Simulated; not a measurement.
# Energy of PtSe₂ along a strain of the cell

System: PtSe₂ (slab, 3 atoms in the cell).
Method: DFT PBE+D3(BJ), scalar-relativistic, plane waves, PAW, no spin polarisation.

The 7 runs differ only in the geometry, by a strain of the cell at fixed fractional positions. Against run 4, the strain is εxx = η and εyy = η.

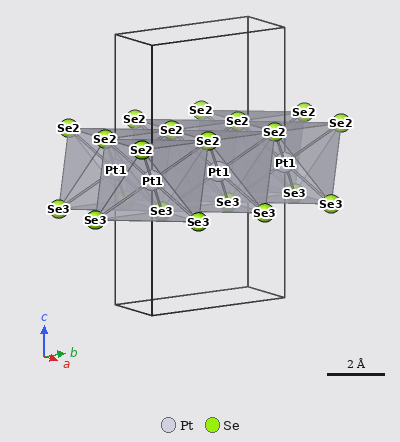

Figure 1. The structure of run 4 (polyhedral view of the 1 × 2 repeat of the cell, with the vacuum cut short, seen slightly off an axis; polyhedra are completed across the faces of the cell; atoms are numbered from 1 in the order of the input).

### Input of run 4
```yaml
crystal:
  lattice:
    - [3.706, 0.0, 0.0]
    - [-1.853, 3.2094901464, 0.0]
    - [0.0, 0.0, 32.0]
  atoms:
    - { symbol: Pt, position: [0.0, 0.0, 0.5] }
    - { symbol: Se, position: [0.3333333333, 0.6666666667, 0.54140625] }
    - { symbol: Se, position: [0.6666666667, 0.3333333333, 0.45859375] }
  periodic: [true, true, false]
basis:
  ecutwfc: 420
kpoints:
  mp_grid: { grid: [9, 9, 1] }
hamiltonian:
  xc: pbe
  dispersion: d3bj
scf:
  occupations: { method: gaussian, width: 0.02 }
output:
  forces: true
  stress: true
  eigenvalues: true
```

Command:
```bash
dft run input.yaml --threads 1 --pin off --max-ram 3072MiB --backend cpu --events-out ev --progress --plain --runs-dir out
```

Lattice vectors (Å) and fractional positions of run 4:
```
   3.706000    0.000000    0.000000
  -1.853000    3.209490    0.000000
   0.000000    0.000000   32.000000
Pt  0.000000  0.000000  0.500000
Se  0.333333  0.666667  0.541406
Se  0.666667  0.333333  0.458594
```

Run 2 differs from it as follows:
```diff
-    - [3.706, 0.0, 0.0]
-    - [-1.853, 3.2094901464, 0.0]
+    - [3.583, 0.0, 0.0]
+    - [-1.7915, 3.1029690218, 0.0]
```

### Results, with one run withheld

| run | strain parameter η (%) | free energy per atom, from the lowest run given (meV) | gap on the mesh (eV) |
| --- | --- | --- | --- |
| 1 | −4.9919 | 115.62 | 1.30 |
| 2 | −3.3189 | ? | ? |
| 3 | −1.6730 | 11.96 | 1.37 |
| 4 | 0.0000 | 0.00 | 1.36 |
| 5 | 1.6730 | 10.48 | 1.35 |
| 6 | 3.3459 | 40.37 | 1.33 |
| 7 | 4.9919 | 86.13 | 1.25 |

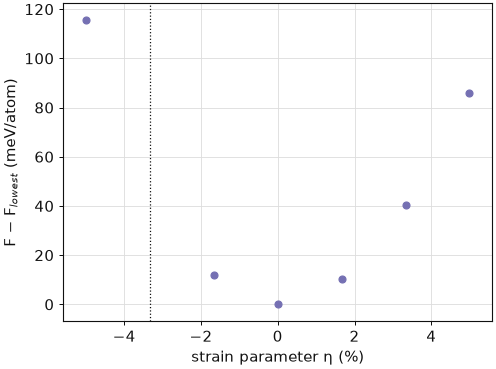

Figure 2. Free energy per atom of the runs given; the dotted line marks run 2.

What should run 2 give?

A cubic polynomial in the coordinate, fitted to the 6 runs given, misses them by at most 0.12 meV per atom. With x = η − 0.5576, it reads F = 1.0445 + 4.2401 x + 3.8641 x² − 0.1117 x³ (meV per atom). At run 2 it gives 49.18 meV per atom, and the run itself gives 48.88. The fit has its minimum at η = 0.0214 %. The gap on the mesh lies between 1.25 eV (run 7) and 1.37 eV (run 3); run 2 has 1.36 eV. These are gaps of this functional on this mesh, which can miss the band edges; they aren't the measured gap.

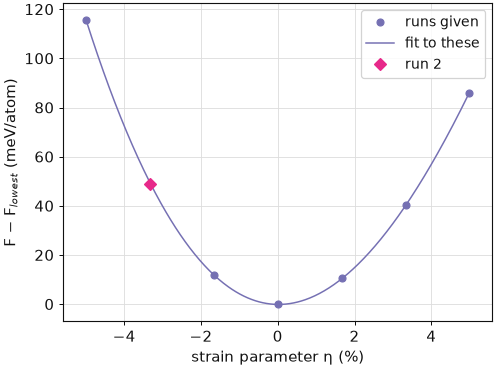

Figure 3. The fit and the withheld run.

### Output, shortened to warnings, some set-up lines, iterations and results (run 2)
```
Basis set: ecut = 420 eV, 6833 PW (Γ), exchange–correlation on 48×48×432 points (8 copies of the dense FFT grid, shifted against one another)
Symmetry: 12 space group operations
k-points: 12 of 81
Initial density: superposition of atomic densities (neutral atoms: chi_scale 0, normalization atom), corrected by the library's trained network
[...]
SCF iter   1: F=—  HF=-23463.105878 eV  |F-HF|=—  |Δ(HF+E_count)|=         —  Δρ=1.50e-3  dr2=7.77e-3  ethr=1.77e-3  ⟨swp⟩=14.5  Hψ=2450  notcnv=0
SCF iter   2: F=—  HF=-23463.100189 eV  |F-HF|=—  |Δ(HF+E_count)|=   5.69e-3  Δρ=9.87e-4  dr2=6.41e-3  ethr=1.55e-5  ⟨swp⟩=4.3  Hψ=1095  notcnv=0  defer=12
SCF iter   3: F=—  HF=-23463.099193 eV  |F-HF|=—  |Δ(HF+E_count)|=   9.95e-4  Δρ=4.56e-4  dr2=3.38e-4  ethr=1.28e-5  ⟨swp⟩=3.0  Hψ=541  notcnv=0  defer=12
SCF iter   4: F=—  HF=-23463.099392 eV  |F-HF|=—  |Δ(HF+E_count)|=   1.99e-4  Δρ=7.36e-5  dr2=1.36e-5  ethr=6.76e-7  ⟨swp⟩=3.2  Hψ=812  notcnv=0  defer=12
SCF iter   5: F=—  HF=-23463.099485 eV  |F-HF|=—  |Δ(HF+E_count)|=   9.26e-5  Δρ=2.90e-5  dr2=1.60e-6  ethr=2.72e-8  ⟨swp⟩=3.6  Hψ=677  notcnv=0  defer=12
SCF iter   6: F=—  HF=-23463.099487 eV  |F-HF|=—  |Δ(HF+E_count)|=   2.14e-6  Δρ=5.92e-6  dr2=2.01e-7  ethr=3.20e-9  ⟨swp⟩=3.8  Hψ=849  notcnv=0  defer=12
SCF iter   7: F=-23463.099487 eV  HF=-23463.099487 eV  |F-HF|=2.90e-8  |Δ(HF+E_count)|=   2.55e-8  Δρ=1.89e-6  dr2=1.13e-8  ethr=2.00e-10  ⟨swp⟩=17.8  Hψ=2137  notcnv=0
SCF 1 converged in 7 iterations: F = -23463.099487 eV  dr2 = 1.13e-8
SCF converged after 7 iterations
Free energy (F): -23463.099487 eV
Harris-Foulkes:  -23463.099487 eV  (|F-HF|=2.90e-8)
Internal energy: -23463.099487 eV  (E = F + TS)
E sigma→0 (E₀):  -23463.099487 eV
Fermi energy:    -4.794580 eV
--- Per-component energies (eV) ---
  E_band       = -1852.738691
  E_kinetic    = 878.933068
  E_local      = -142089.178915  (includes V_loc(G=0)·N_el)
  E_nonlocal   = -991.358893
  E_hartree    = 70351.509855
  E_xc         = -472.112947
  E_vxc        = -501.742482  (∫ρ·V_xc dr)
  E_paw        = -13277.495275  (= ΣΔE_a)
  E_vpaw       = 147.568934  (= ΣTr[D̂ρ^β])
  E_aug_tail   = -0.000978  (compensation charges beyond the density's cutoff)
  E_ewald      = 62137.565101
  E_disp       = -0.960504  (pairwise vdW)
  E_smearing   = -0.000000  (= −TS)
  E_closure    = 0.000000  (closes the sum)
  Σ components = -23463.099487   (vs F -23463.099487, Δ=0.00e0)
--- Forces (eV/Å), atoms counted from 1 ---
  atom   1  Pt     0.00000000    -0.00000000     0.00000000
  atom   2  Se     0.00000000    -0.00000000     0.95867066
  atom   3  Se    -0.00000000     0.00000000    -0.95867066
  max |Σ_I F_I| component: 2.31e-18 eV/Å
--- 2D stress c σ (N/m, compression-positive) ---
        6.417542      -0.000000       0.000000
       -0.000000       6.417542       0.000000
        0.000000       0.000000       0.000000
  P = ½ c Tr σ = 6.4175 N/m
  ° read free of the cell's end (the report's vacuum.weakly_bound_levels)
```

Notes: Spin–orbit coupling is left out, which matters for Pt.

Time and hardware: 7 timed runs behind this (PBE+D3(BJ) single point; inputs of 3 atoms) took 8.4 to 11 s of wall time each (median 9.3 s), on one thread of Arm Neoverse V1. The hosts were shared, and the program was a development build.
